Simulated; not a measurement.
# C3H9FSi: what the fields show

```xyz
14

Si    0.0080   -0.0453   -0.0704
F     0.0360   -0.2177    1.5765
C     1.7938    0.0438   -0.6473
H     2.3505   -0.8712   -0.3594
H     1.8504    0.1431   -1.7511
H     2.3149    0.9150   -0.2005
C    -0.9230    1.5430   -0.4443
H    -1.9646    1.4954   -0.0660
H    -0.4277    2.4152    0.0295
H    -0.9667    1.7298   -1.5375
C    -0.8751   -1.5494   -0.7690
H    -1.9060   -1.6275   -0.3660
H    -0.9463   -1.4898   -1.8753
H    -0.3363   -2.4846   -0.5125
```

Level of theory: RKS PBE-D4/def2-SVP.

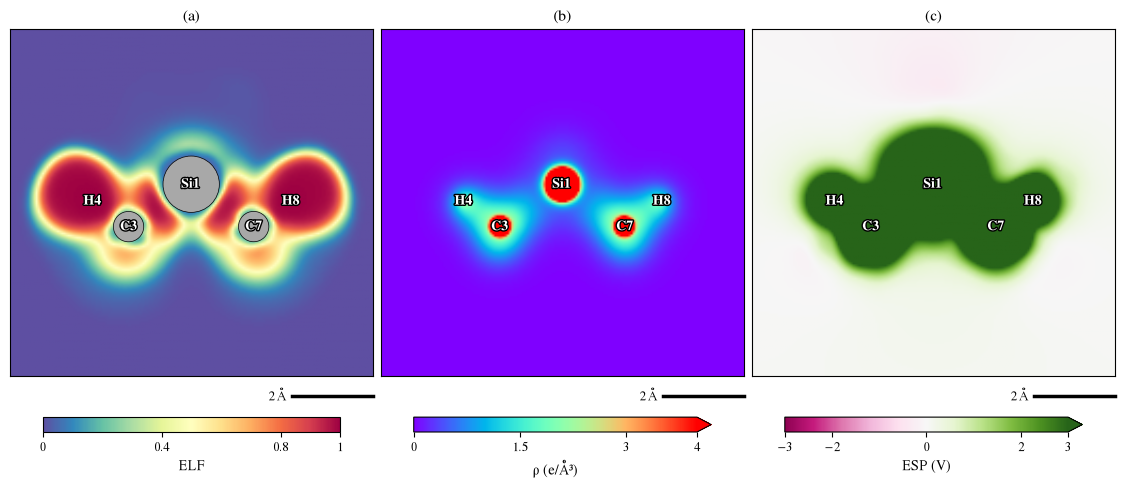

Figure 1. (a) ELF; (b) total electron density; (c) electrostatic potential on the plane of atoms Si1, C3 and H4. Grey discs cover the atomic cores in the ELF map.

> What does the map show?

- Atoms in the plane: Si, C and H.
- C–Si (1.88 Å): ρ is about 0.96 e/Å³ halfway; the ELF peaks at about 0.95 between the atoms, as expected for localised, covalent bonding.
- C–H (1.11 Å): ρ at the midpoint is about 1.8 e/Å³; the ELF climbs to about 1 towards the hydrogen, as it does in any bond to H (an ordinary covalent bond to hydrogen).
- In this plane, outside the dense part of the molecule, the potential is most negative (−0.3 V) near C3, C7 and C11, which lies off the plane.

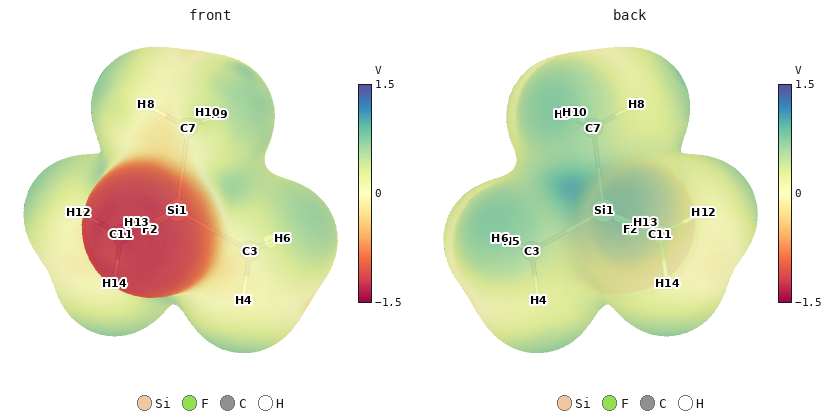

Figure 2. The electrostatic potential painted on the density surface at 0.002 e/bohr³, seen from the front and from behind; the colour scale runs from red (negative) to blue (positive).

> Where is the surface potential most negative and most positive?

The most negative region (about −1.3 V) lies over F2, the most positive (about +0.9 V) over Si1.

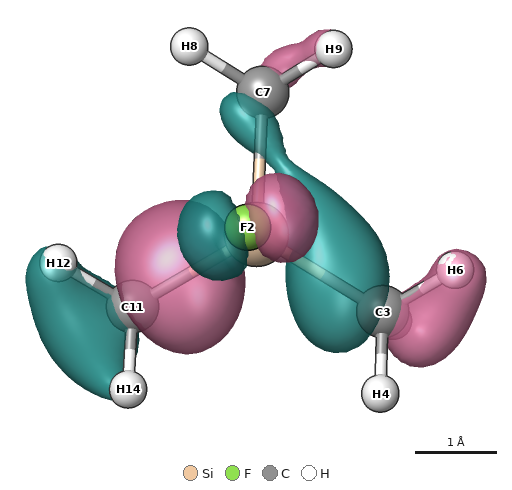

Figure 3. The HOMO at ±0.15 Å⁻³ᐟ² (teal and pink are the two phases), seen across its widest extent.

> What is the character of this orbital?

Its weight (Hirshfeld) is mainly on C11 (about 30 %), Si1 (about 20 %), C3 (about 15 %) and F2 (about 15 %). It is one of a degenerate set, so its orientation is arbitrary. Its energy is −7.12 eV.

Time and hardware: the PBE-D4/def2-SVP relaxation behind this (14 atoms in its input) needed 28 s (wall time) on 2 threads of Arm Neoverse V2, with a peak memory of 0.16 GiB. Command: `dft run input.yaml --threads 2 --pin off --max-ram 3072MiB --backend cpu --events-out ev --progress --plain --runs-dir out`. The host was shared, and the program was a development build.
